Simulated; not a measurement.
# HfO2, the end x = 0 of the monoclinic HfO2 with Si on Hf sites line (96 atoms), relaxed: mesh and functional compared

Which bonds does the relaxation leave, and how do the Kohn-Sham gap, forces and pressure change with k-mesh and functional?

Calculated with an electronic-structure code: Kohn-Sham DFT, PBE, PAW (set soft_2), plane waves; cutoff 420 eV, k-mesh 2×2×2, fermi-dirac smearing of 0.025 eV.

**The cell**

The cell holds 96 atoms: 32 Hf and 64 O. Cell: a = 10.280 Å, b = 10.380 Å, c = 10.640 Å, α = 90.0°, β = 99.6°, γ = 90.0°. It derives from HfO2 (monoclinic HfO2 with Si on Hf sites), repeated 2×2×2. Monoclinic HfO2 with Si on Hf sites: 96 atoms, 0 of 32 Hf sites given to Si at random, cell and internal coordinates interpolated linearly between the end members (Vegard's rule); not relaxed, displaced by a Gaussian of 0.02 Å. Lattice constants are starting values near those of PBE.

Cell and atoms were relaxed with PBE. The walk converged after 6 steps by the program's count, with a largest force component of 0.00127 eV/Å; it began at an r.m.s. force component of 0.41 eV/Å. The edges went from 10.280, 10.380, 10.640 to 10.322, 10.424, 10.704 Å, and the volume from 11.661 to 11.827 Å³ an atom (+1.4 %).

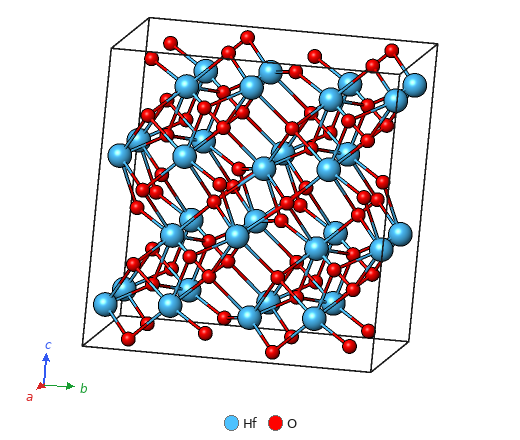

The relaxed cell.

The input of the reference single point:

```yaml
crystal:
  lattice:
    - [10.32208, 2.0e-05, -0.0071]
    - [2.0e-05, 10.42375, 2.0e-05]
    - [-1.78893, 1.0e-05, 10.55359]
  atoms:
    - { symbol: Hf, position: [0.13795, 0.02163, 0.10441] }
    - { symbol: Hf, position: [0.36221, 0.27163, 0.14605] }
    - { symbol: Hf, position: [0.36221, 0.47874, 0.39604] }
    - { symbol: Hf, position: [0.13796, 0.22874, 0.35442] }
    [... 90 atom lines left out ...]
    - { symbol: O, position: [0.77551, 0.62158, 0.76191] }
    - { symbol: O, position: [0.72466, 0.87158, 0.98857] }
kpoints:
  mp_grid: { grid: [2, 2, 2] }
hamiltonian:
  xc: pbe
scf:
  occupations: { method: fermi_dirac, width: 0.025 }
output:
  forces: true
  stress: true
  populations: true
  dos:
    method: { smearing: { sigma: 0.08 } }
    de: 0.05
    projected: { site_lists: { Hf: [Hf], O: [O] } }
  eigenvalues: true
  write_density: true
  write_potential: true
  volumetric_format: npy
```

**Bonds after relaxation**

Bonds by pair of elements; cutoffs follow the first minimum of g(r), held within bounds set by covalent radii, and pairs that aren't listed don't count as bonded:

```
pair A-B  cutoff (Å)  bonds  mean length (Å)  spread (Å)  shortest (Å)  B about A  A about B
    O-Hf        2.82    224             2.16       0.079          2.05        3.5          7
```

How many atoms have how many bonded neighbours:

```
element  mean   3   4   7
     Hf     7   0   0  32
      O   3.5  32  32   0
```

**Levels of theory**

Single points at the relaxed geometry:

| functional | k-mesh | Kohn-Sham gap (eV) | pressure (GPa) | r.m.s. force component (eV/Å) | SCF cycles | time |
| --- | --- | --- | --- | --- | --- | --- |
| PBE | 2×2×2 | 4.040 | 0.01 | 0.001 | 9 | 23 s |
| PBE | 3×3×2 | 4.040 | 0.01 | 0.001 | 9 | 23 s |
| PBE | 1×1×1 | 4.037 | 0.04 | 0.006 | 9 | 6.5 s |
| HSE06 | 1×1×1 | 5.634 | -5.48 | 0.086 | 23 | 60 s |
| r2SCAN | 2×2×2 | 4.540 | -5.51 | 0.042 | 9 | 16 s |

The gap is that between the highest filled and lowest empty Kohn-Sham level on the run's k-points. Cutoffs: 420 eV for PBE and HSE06; 500 eV for r2SCAN.

**Findings**

The Kohn-Sham gap is 4.04 eV with PBE on the 2×2×2 mesh and 4.04 eV on 3×3×2. On the 1×1×1 mesh HSE06 changes the gap by +1.60 eV against PBE. Carrying that shift over to the 3×3×2 mesh gives 4.04 + 1.60 = 5.64 eV, an estimate that takes the shift to be alike at all k-points. On the reference's mesh the gap changes with r2SCAN by +0.50 eV. Against the reference the pressure changes with r2SCAN by -5.5 GPa; a negative change means a smaller volume than PBE would take. The denser mesh moves the energy by -0.0 meV/atom and the pressure by -0.00 GPa.

Limits: All single points share the geometry relaxed with PBE. Spin–orbit coupling is left out, which matters for the levels of the heavy elements. In some runs the program notes that the atoms just miss a symmetry operation, the exchange threshold is loose for the stress and the SCF threshold is loose for the stress.

Wall times in the study that this comes from, which may hold more runs than are used here (HfO2, 96 atoms), all on 1 × NVIDIA H100 80GB HBM3 with 6 threads of AMD EPYC 7R13 (Zen 3), shared host:

| run | level | k-mesh | cutoff | wall time |
| --- | --- | --- | --- | --- |
| SCF | PBE | 2×2×2 | 420 eV | 8.2 s |
| cell relaxation | PBE | 2×2×2 | 420 eV | 35 s |
| SCF and DOS | PBE | 2×2×2 | 420 eV | 23 s |
| SCF and DOS | PBE | 3×3×2 | 420 eV | 23 s |
| SCF and DOS | PBE | 1×1×1 | 420 eV | 6.5 s |
| SCF and DOS | HSE06 | 1×1×1 | 420 eV | 60 s |
| SCF and DOS | r2SCAN | 2×2×2 | 500 eV | 16 s |

[Logs are printed without paths, hosts, clocks, repeated set-up lines and the standing remarks that a program may print on its own settings, such as how far it seeks lower states.]

[Hosts, paths, dates, database ids (printed as entryN), source tags and the programs' standing remarks are cut or masked in the printed files.]
